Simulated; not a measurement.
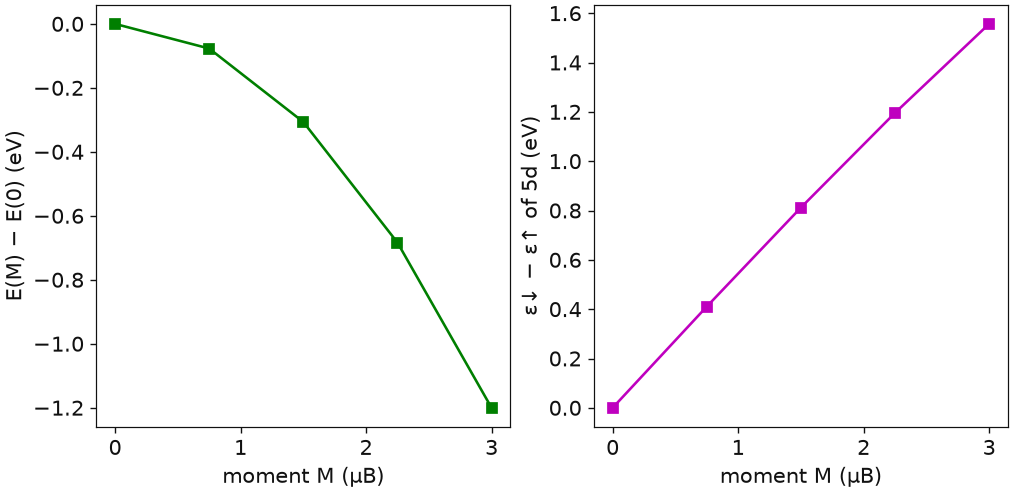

For Ta⁺ in [Xe] 4f14 5d3 6s1, the spin moment of the 5d shell is fixed at a series of values. Level of theory: scalar-relativistic Kohn-Sham, BLYP, spin-polarised, spherical densities, finite nucleus. Computed with the in-house radial solver. The plot shows the energy and the exchange splitting.

What is the spin-polarisation energy, and which exchange integral follows?

Answer. The energy falls with the moment, to −1.20 eV at M = 3 μB, the largest moment run, in line with Hund's first rule (at fractional spins the functional's fractional-spin error adds to the fall). A fit E = −I M²/4 gives an exchange integral I of about 0.54 eV, and the exchange splitting grows nearly in proportion to M, to 1.56 eV (0.52 eV per μB).

Run times: 5 timed runs behind this took 0.3 to 0.31 s of wall time each (median 0.3 s), on one thread (processor not recorded).
